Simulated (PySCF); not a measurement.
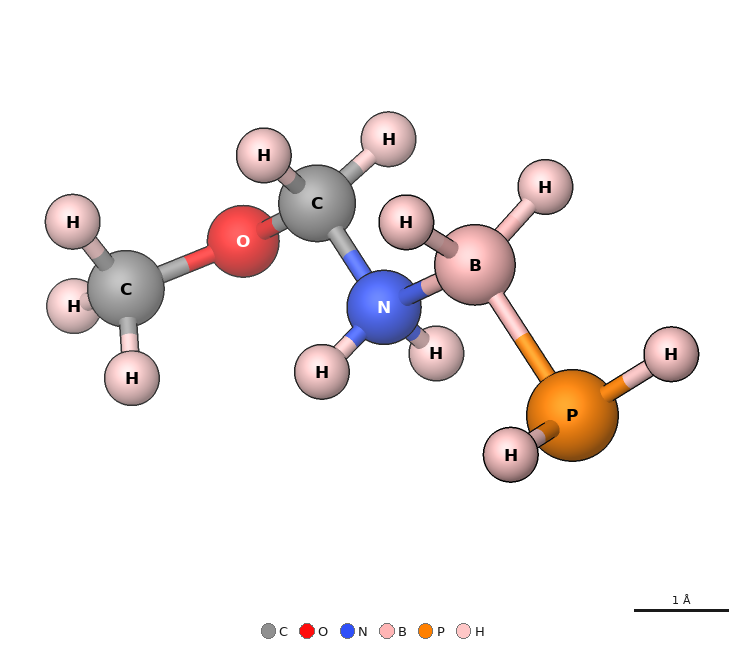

Atoms fade into the background with distance from the viewer. Computed geometry: PBE0-D3(BJ)/def2-SVP optimisation. No frequency run is at hand to confirm it as a minimum. Masses are those of the most abundant isotopes; constants are for the rigid equilibrium geometry.

### What kind of rotor is it, and what are its rotational constants in MHz?

An asymmetric top (C1): A = 8705, B = 903, C = 866 MHz. Ray's parameter κ is −0.99, close to the prolate limit.

The PBE0-D3(BJ)/def2-SVP geometry optimisation behind this (17 atoms in its input) took 72 s of wall time on one thread (processor not recorded).
